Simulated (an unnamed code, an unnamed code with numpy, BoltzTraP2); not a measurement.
## AlGaAs2 (invented, started as CuAu-ordered zincblende): Seebeck coefficient, 300 K against p-type doping, fitted and tested on a withheld row

System: AlGaAs2 (invented, started as CuAu-ordered zincblende), 1 Al, 1 Ga and 2 As in the cell, space group P-4m2. Cell as run: a = 4.010, b = 4.010, c = 5.662 Å, angles 90.0, 90.0, 90.0°, 4 atoms. From the study “Carriers in AlGaAs2 (invented, started as CuAu-ordered zincblende)”.

Method: DFT PBEsol, scalar-relativistic, plane waves, PAW (unnamed code). Settings shared by all rows: cutoff 420 eV. A second conduction valley lies only 0.009 eV higher, about kT at 300 K or less and within the error of the functional, so it shares the electrons and the place of the minimum is not settled. At 300 K and 1e18 cm⁻³ the holes give a Lorenz number of 2.27e-8 V²/K², against 1.86e-8 for one parabolic band: non-parabolic or further bands raise it, and so does an edge that the interpolation resolves poorly, so the value is rough. The order of the valleys is fragile: by their volume potentials in PBEsol the R valley drops below the Γ valley at a volume change of about -0.3 %, while the starting entry lies at -2.3 %, beyond that point.

Boltzmann transport in rigid bands with a constant relaxation time, without phonon drag. Mean of the diagonal.

Results; the value marked ? is withheld:

```
p-type doping (cm⁻³)  Seebeck coefficient, 300 K (μV/K)
            1.000e17                              742.5
            1.000e18                              544.4
            3.000e18                              450.5
            1.000e19                              349.4
            3.000e19                                  ?
            1.000e20                              177.5
            3.000e20                              108.9
            1.000e21                               46.2
```

Choose a law, fit it, and give the withheld Seebeck coefficient, 300 K (p-type doping = 3.000e19 cm⁻³).

**Law.** For a non-degenerate semiconductor the Seebeck coefficient moves by (k/e) ln 10 = 198 μV/K for each decade of carriers, a straight line in log10 n. Only rows with |S| over 200 μV/K (a picked bound, near the onset of degeneracy) and past any maximum of |S| are used. In symbols, S = c0 + c1 log10 n, with Seebeck coefficient, 300 K in μV/K.

**Fit.** Least squares on 4 rows: the means are 18.1193 for log10 n and 521.7 for the value; the sums about the means are Sxx = 2.17065 and Sxy = -427.062. So c1 = Sxy/Sxx = -196.744 and c0 = 521.7 − c1 × 18.1193 = 4086.56.

```
p-type doping (cm⁻³)  log10 n  computed     fit  computed − fit
            1.000e17       17     742.5  741.91            0.59
            1.000e18       18     544.4  545.17           -0.77
            3.000e18   18.477     450.5  451.32           -0.82
            1.000e19       19     349.4  348.42            0.98
```

The slope is -197 μV/K a decade, 99 % of the non-degenerate 198.

**Prediction.** At p-type doping = 3.000e19 cm⁻³, log10 n = 19.477, so the law predicts 254.58 μV/K. The computed value is 261.8 μV/K, 7.22 above the prediction (2.8 % of it). The row lies beyond the fitted rows, so this is an extrapolation. The miss is 9 times the rms residual of the fit, 0.80.

So the prediction fails: the law follows the fitted rows but not this one.

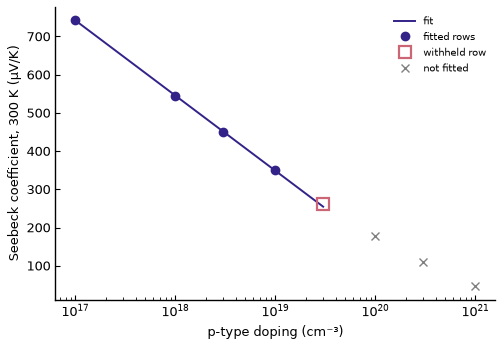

The rows, the fitted law and the withheld row.

Measured cost of this study's runs, whether or not they are used above (unnamed code, PBEsol, AlGaAs2, 4 atoms, cutoff 420 eV), all on 2 threads of AMD EPYC 9R45 (Zen 5), shared host:

| run | k-mesh | dense mesh | runs | wall time |
| --- | --- | --- | --- | --- |
| SCF | 4×4×4 | – | 1 | 0.84 s |
| cell relaxation | 8×8×6 | – | 2 | 7.1 to 10 s each |
| SCF, dense-mesh levels and bands, from a saved state | 8×8×6 | 14×14×10 | 1 | 9.7 s |
| SCF and states at listed k-points, from a saved state | 8×8×6 | – | 1 | 8.9 s |

[Launcher and loader lines and one remark on files are left out of these logs.]

[Logs are printed without paths, hosts, clocks, repeated set-up lines and the standing remarks that a program may print on its own settings, such as how far it seeks lower states.]

[Hosts, paths, dates, database ids (printed as entryN), source tags and the programs' standing remarks are cut or masked in the printed files.]
